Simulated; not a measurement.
# Nb2TlSe4: relaxing a made-up structure, part 2 of 2

Starting from a made-up structure for Nb2TlSe4, the aim is the relaxed cell, its shortest contacts and, where a second run follows, its electronic structure.

DFT, PBE, plane-wave PAW, files of the set soft_1, scalar-relativistic, no spin, cell and ions relaxed at zero pressure; PAW set soft_1 (the session's first sound run).

So far: The starting structure; Relaxation of the guess. The relaxed cell has a = 3.496, c = 16.249 Å (conventional setting).

### Step 3. Electronic structure of the relaxed cell

With the geometry fixed, one more self-consistent run, with a narrower smearing and the mesh shown in its input, gives the bands, and its pressure, and its forces where symmetry allows any, show how far the geometry depends on these settings.

This step: DFT, PBE, plane-wave PAW, files of the set soft_1, scalar-relativistic, no spin, bands and density of states at the relaxed cell; PAW set soft_1.

Contents of input.yaml:

```yaml
crystal:
  lattice:
    - [3.4962545886, 0.0, 0.0]
    - [-1.7481272943, 3.0278452919, 0.0]
    - [0.0, 0.0, 16.2488008899]
  atoms:
    - { symbol: Tl, position: [0.0, 0.0, 0.0153339691] }
    - { symbol: Nb, position: [0.6666666667, 0.3333333333, 0.7173124499] }
    - { symbol: Nb, position: [0.0, 0.0, 0.2938257213] }
    - { symbol: Se, position: [0.0, 0.0, 0.8199971293] }
    - { symbol: Se, position: [0.6666666667, 0.3333333333, 0.1906701125] }
    - { symbol: Se, position: [0.6666666667, 0.3333333333, 0.3957120153] }
    - { symbol: Se, position: [0.0, 0.0, 0.6156486026] }
kpoints:
  mp_grid: { grid: [10, 10, 2] }
  band_path:
    path:
      - [[0.0, 0.0, 0.0], [0.5, 0.0, 0.0], [0.33333333, 0.33333333, 0.0], [0.0, 0.0, 0.0], [0.0, 0.0, 0.5], [0.5, 0.0, 0.5], [0.33333333, 0.33333333, 0.5], [0.0, 0.0, 0.5]]
      - [[0.5, 0.0, 0.5], [0.5, 0.0, 0.0]]
      - [[0.33333333, 0.33333333, 0.0], [0.33333333, 0.33333333, 0.5]]
    npoints: 8
scf:
  occupations: { method: fermi_dirac, width: 0.03 }
  n_extra_bands: 11
hamiltonian:
  xc: pbe
  pseudopotentials: { kind: paw, paw: { folder: soft_1 } }
output:
  forces: true
  stress: true
  write_bands: true
  dos: { projected: true }
  write_density: true
  write_potential: true
  elf: true
  volumetric_format: npy
```

Launch:

```bash
$ dft run input.yaml --threads 4 --pin off --max-ram 10240MiB --backend cpu --events-out ev --progress --plain --runs-dir out
```

Numbers of over 12 decimals in the logs are rounded to 6 here.

What it wrote:

```text
[...]
Crystal: 7 atoms, lattice volume = 172.012 Å³
Basis set: ecut = 420 eV, 3349 PW (Γ), exchange–correlation on 48×48×240 points (8 copies of the dense FFT grid, shifted against one another)
Bands: 63, of which v1, the nominal top of the filled ones, is band 52 counted from 1 (51 counted from 0)
Symmetry: 6 space group operations
[...]
k-points: 28 of 200 (time reversal used)
[...]
SCF iter   1: F=—  HF=-42435.189986 eV  |F-HF|=—  |Δ(HF+E_count)|=         —  Δρ=4.88e-2  dr2=1.26e1  ethr=3.10e-3  ⟨swp⟩=6.4  Hψ=6347  notcnv=0  defer=2
[...]
SCF iter  10: F=-42432.812448 eV  HF=-42432.812448 eV  |F-HF|=3.96e-8  |Δ(HF+E_count)|=   4.55e-8  Δρ=4.69e-6  dr2=8.17e-8  ethr=9.71e-11  ⟨swp⟩=14.0  Hψ=12743  notcnv=0
SCF 1 converged in 10 iterations: F = -42432.812448 eV  dr2 = 8.17e-8
[...]
NSCF: frozen V_eff on 75 k-points
SCF converged after 10 iterations
Free energy (F): -42432.812448 eV
[...]
Internal energy: -42432.794018 eV  (E = F + TS)
E sigma→0 (E₀):  -42432.803233 eV
Entropy (-TS):   -0.018430 eV (-2.633 meV/atom)
Fermi energy:    9.635361 eV
[...]
--- Forces (eV/Å), atoms counted from 1 ---
  atom   1  Tl     0.00000000    -0.00000000     0.00612090
  atom   2  Nb     0.00000000    -0.00000000     0.00153522
  atom   3  Nb     0.00000000     0.00000000    -0.01230445
  atom   4  Se     0.00000000    -0.00000000    -0.00642385
  atom   5  Se     0.00000000     0.00000000     0.02384094
  atom   6  Se     0.00000000     0.00000000    -0.03284798
  atom   7  Se     0.00000000    -0.00000000     0.01993763
  max |Σ_I F_I| component: 1.42e-4 eV/Å
--- Stress (GPa, compression-positive) ---
        0.101034       0.000000       0.000000
        0.000000       0.101034      -0.000000
        0.000000      -0.000000      -0.240669
  P = ⅓ Tr σ = -0.0129 GPa (-0.129 kbar)
--- Band table (eV; the first three rows and the last of 28) ---
  k-point 0: bands = [... 48 lower, 8.5950, 8.5950, 10.1786, 10.3341, 12.2704, 12.2704, 12.3621, 12.3686, ... 7 higher]
  k-point 1: bands = [... 48 lower, 8.5942, 8.7826, 9.6792, 10.5201, 12.2699, 12.2699, 12.3261, 12.3691, ... 7 higher]
  k-point 2: bands = [... 48 lower, 8.4795, 8.6683, 10.0710, 10.2044, 11.5802, 12.1720, 12.3122, 12.3144, ... 7 higher]
  k-point 27: bands = [... 48 lower, 7.7120, 8.0234, 9.6491, 9.9640, 10.1448, 10.9077, 11.5434, 11.5889, ... 7 higher]
```

Run time: 20 s. Hardware: 4 threads of Arm Neoverse V2, shared host; peak memory 0.91 GiB; 77 s of CPU time.

Reading the cycles: dr2 is the Hartree energy of the density residual (eV), the measure of convergence; HF is the Harris–Foulkes estimate of the energy, which meets the free energy F at convergence.

Numbers from this step:

* free energy: -42432.8124 eV
* energy at zero smearing: -42432.8032 eV
* smearing term TS: 0.01843 eV
* Fermi energy: 9.635 eV
* pressure: -0.01287 GPa

bands.tsv at the labelled points (eV, zero at the Fermi level; the bands that come nearest the Fermi level along the path):

```
point  band 48  band 49  band 50  band 51  band 52  band 53  band 54  band 55
    Γ    -1.09    -1.04    -1.04     0.54     0.70     2.64     2.64     2.73
    M    -1.58    -1.05    -0.95    -0.82    -0.25    -0.18     2.41     2.45
    K    -2.44    -1.94    -1.73     0.10     0.48     0.69     0.76     1.78
    Γ    -1.09    -1.04    -1.04     0.54     0.70     2.64     2.64     2.73
    A    -1.04    -1.04    -0.85     0.04     0.88     2.63     2.63     2.69
    L    -1.58    -1.04    -0.96    -0.79    -0.30    -0.15     2.41     2.45
    H    -2.61    -1.97    -1.64     0.10     0.45     0.73     0.77     1.78
    A    -1.04    -1.04    -0.85     0.04     0.88     2.63     2.63     2.69
    L    -1.58    -1.04    -0.96    -0.79    -0.30    -0.15     2.41     2.45
    M    -1.58    -1.05    -0.95    -0.82    -0.25    -0.18     2.41     2.45
    K    -2.44    -1.94    -1.73     0.10     0.48     0.69     0.76     1.78
    H    -2.61    -1.97    -1.64     0.10     0.45     0.73     0.77     1.78
```

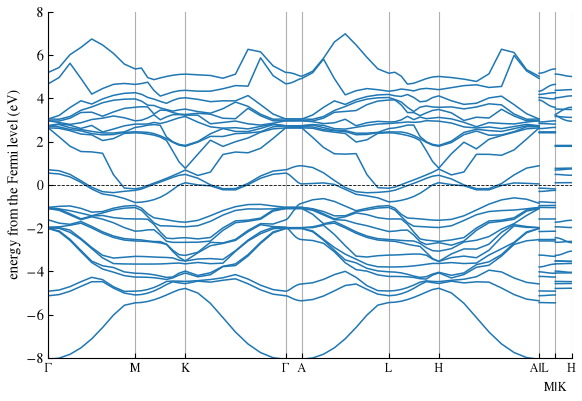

Bands along the path. 37 bands lie wholly below the window drawn.

States per cell as run, both spins, in windows of 1 eV, from dos.tsv (zero at the Fermi level):

```csv
from,to,total
-8,-7,0.48
-7,-6,0.53
-6,-5,1.09
-5,-4,5.46
-4,-3,5.16
-3,-2,5.69
-2,-1,7.09
-1,0,3.50
0,1,2.03
1,2,1.59
2,3,8.75
3,4,6.10
```

Below -8 eV lie 74.0 more states.

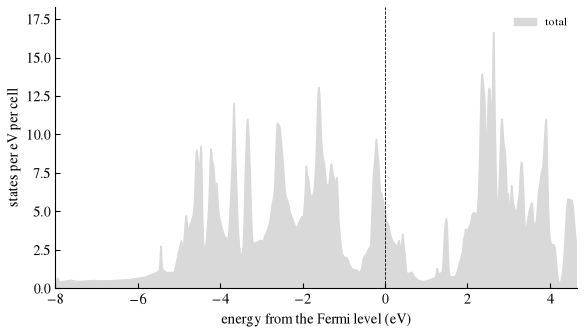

Total density of states, smoothed over about 0.04 eV.

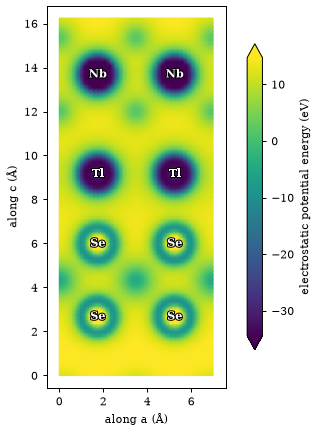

Electrostatic potential energy in the ac plane at fractional y = 1.000, with atoms of Tl and Nb and Se within 0.2 Å of it. With pseudopotentials it is smooth inside the atoms' cores, unlike the true potential. The map starts off the cell's origin, so that atoms lie inside it.

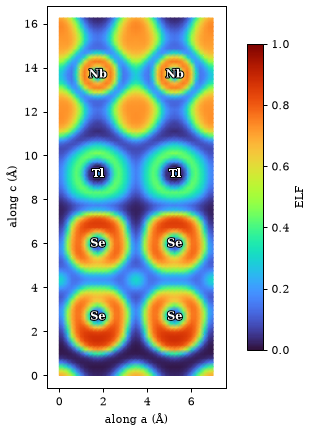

ELF in the ac plane at fractional y = 1.000, with atoms of Tl and Nb and Se within 0.2 Å of it. It is the smooth field of the valence electrons, not physical close to the nuclei. The map starts off the cell's origin, so that atoms lie inside it.

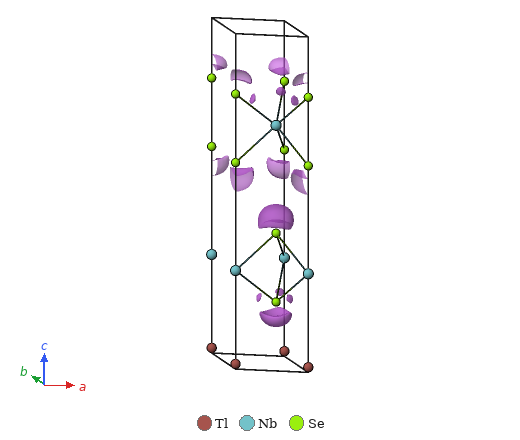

Surface of ELF = 0.8. Bonds to atoms that aren't drawn are left out.

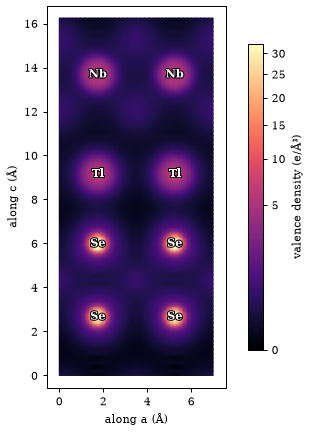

Valence density in the ac plane at fractional y = 1.000, with atoms of Tl and Nb and Se within 0.2 Å of it. It is the smooth field of the valence electrons, not physical close to the nuclei. The map starts off the cell's origin, so that atoms lie inside it. The colour scale is stretched toward low values.

### Step 4. Results

| Quantity | Value |
| --- | --- |
| space group, relaxed | P3m1 |
| conventional cell | a = 3.496, b = 3.496, c = 16.249 Å; α = 90.0°, β = 90.0°, γ = 120.0° |
| volume per atom | 24.57 Å³ (guess 23.90) |

Nb2TlSe4 relaxes to P3m1 with a = 3.496, b = 3.496 and c = 16.249 Å. The guessed volume was 3 % too small. The space group P3m1 was held in the relaxation, so the end point is a stationary structure within it and may be a saddle against distortions or other arrangements. Bands cross the Fermi level, so it is a metal or semimetal at this level. The electron count is odd, which forces that without spin polarisation or a larger cell. On the 10×10×2 mesh with the narrower smearing (relaxed on 9×9×2) the largest force component is 0.033 eV/Å and the largest stress component is 0.241 GPa, against the relaxation's thresholds of 0.015 eV/Å and 0.05 GPa. The cutoff wasn't tested. A vector of the cell changed its length by 10 %, more than the volume shows. Spin-orbit coupling is left out, which can matter for elements this heavy. No dispersion term is used, so weakly bound directions may come out too long. The runs have no spin, and magnetism wasn't tested. Nothing here tests whether the compound is stable against decomposition.

[Logs are printed without paths, hosts, clocks, repeated set-up lines and the standing remarks that a program may print on its own settings, such as how far it seeks lower states.]

[Hosts, paths, dates, database ids (printed as entryN), source tags and the programs' standing remarks are cut or masked in the printed files.]
